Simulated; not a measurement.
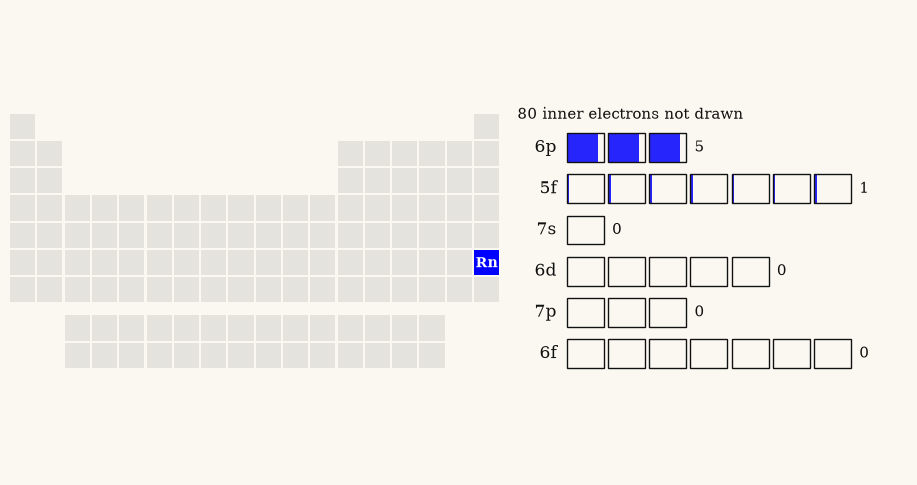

*Left, the place of radon in the periodic table; right, the outer shells as the input fills them: a box for each of the 2l + 1 orbitals, shaded by the share of the shell that is filled, with the electron count at the right.*

Run report: Rn, atomic calculation

Rn, configuration [Hg] 6p5 5f1 7s0 6d0 7p0 6f0. Level asked for: scalar-relativistic Kohn-Sham, PBE, spin-polarised, spherical densities, point nucleus (a radial solver).

### The input
```
Z 86
configuration [Hg] 6p5 5f1 7s0 6d0 7p0 6f0
relativity scalar-relativistic
functional pbe,pbe
spin polarised
nucleus point
c 137.035999084
```

Energies in input and log are in hartree, lengths in bohr.

Hardware: 1 CPU thread, shared host.

### Log
```
1s      1   1.0000       -3625.70733287
2s      1   1.0000        -660.44563804
2p      1   3.0000        -559.80241313
3s      1   1.0000        -162.18584867
3p      1   3.0000        -133.74115358
3d      1   5.0000        -106.55963660
4s      1   1.0000         -38.87959268
4p      1   3.0000         -29.57086254
4d      1   5.0000         -19.36546475
4f      1   7.0000          -8.24286598
5s      1   1.0000          -7.69045791
5p      1   3.0000          -4.97558706
5d      1   5.0000          -1.97968805
6s      1   1.0000          -1.07467146
6p      1   3.0000          -0.53078765
5f      1   1.0000          -0.01749316
7s      1   0.0000          -0.21670037
6d      1   0.0000          -0.15561380
7p      1   0.0000          -0.12088585
6f      1   0.0000          -0.02880893
1s      2   1.0000       -3625.70651074
2s      2   1.0000        -660.44529078
2p      2   3.0000        -559.80180731
3s      2   1.0000        -162.18535367
3p      2   3.0000        -133.74059357
3d      2   5.0000        -106.55911443
4s      2   1.0000         -38.87875911
4p      2   3.0000         -29.56998015
4d      2   5.0000         -19.36447465
4f      2   7.0000          -8.24176925
5s      2   1.0000          -7.68810208
5p      2   3.0000          -4.97334210
5d      2   5.0000          -1.97517699
6s      2   1.0000          -1.05311442
6p      2   2.0000          -0.50644691
5f      2   0.0000          -0.04000756
7s      2   0.0000          -0.21670037
6d      2   0.0000          -0.15561380
7p      2   0.0000          -0.12088585
6f      2   0.0000          -0.02880893
Etot -23556.20734497212
Ekin 27036.171720569997
Encl -59101.41009643048
Eh 8928.32839441337
Exc -419.2973635250049
err 0.0005051869541830799
it 170
```

### Outcome

```
                   quantity                value
                    outcome        not converged
               total energy  −23556.2073 hartree
             kinetic energy   27036.1717 hartree
    electron–nucleus energy  −59101.4101 hartree
             Hartree energy    8928.3284 hartree
exchange–correlation energy  −419.297364 hartree
             SCF iterations                  170
                  wall time                3.2 s
```

### Diagnosis

The run did not meet its convergence test in 170 iterations, so its last values are not results.
